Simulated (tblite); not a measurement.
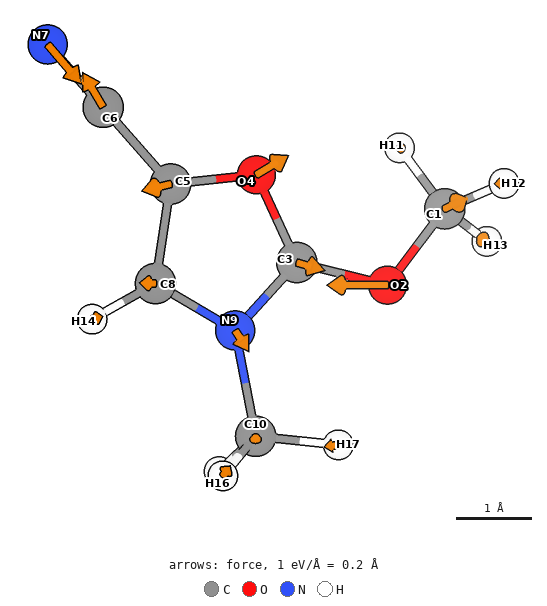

Starting geometry of C6H7N2O2 (charge +1) with the computed forces as orange arrows. Style: ball-and-stick. Shown at a tilt.

Computed with GFN2-xTB geometry optimisation, gas phase (tblite 0.8.0). 

What follows when this structure is relaxed?

Answer. It isn't relaxed: the largest force vector, on an O atom, is 4.74 eV/Å. The final displacements have little in common with the starting forces (cosine between the two patterns 0.17). The energy falls by 0.738 eV in 86 geometry steps. An H atom moves most after the best rigid fit: 0.75 Å. By element the largest moves are H 0.75 Å, N 0.33 Å, C 0.19 Å, O 0.10 Å. Some distances before and after: C–O 1.402 → 1.284 Å, C–O 1.314 → 1.376 Å, C–O 1.381 → 1.440 Å, C–H 1.144 → 1.087 Å. Bond angles that change, for instance: O–C–C 128.5° → 120.2°, C–C–C 124.1° → 131.6°, H–C–H 104.3° → 110.4°. Groups turn about C–O by about 35°. Cost: 0.47 s on 1 thread of Arm Neoverse V2, with other jobs on the host.
